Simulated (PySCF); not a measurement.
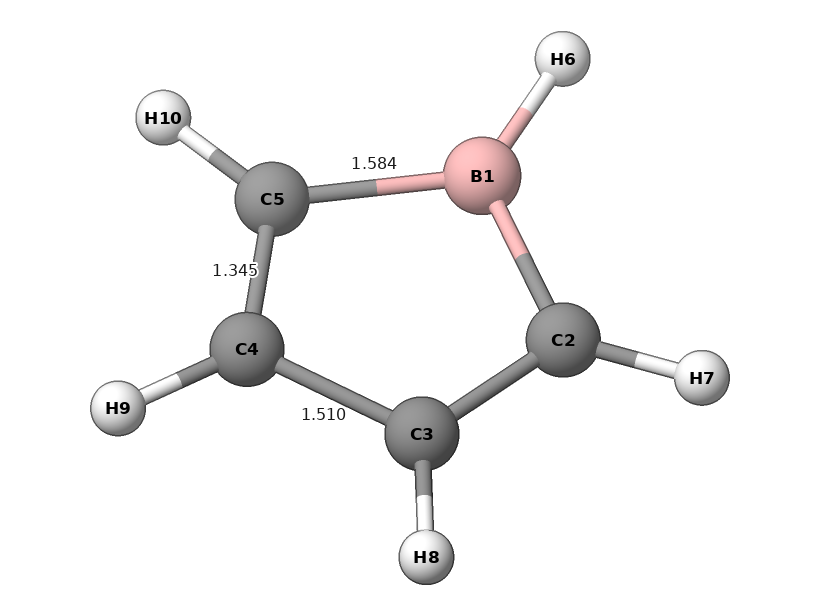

The numbers beside the sticks are distances in Å. Sticks don't show bond order. The geometry was computed by an optimisation with PBE0-D3(BJ)/def2-SVP. No frequency run is at hand to confirm it as a minimum.

**Which of the marked bonds are single, double, triple or aromatic?**

B1–C5 single; C3–C4 single; C4–C5 double.

**Write the SMILES.**

B1C=CC=C1

The PBE0-D3(BJ)/def2-SVP geometry optimisation behind this (10 atoms in its input) took 9.7 s (wall time) on one thread (processor not recorded).
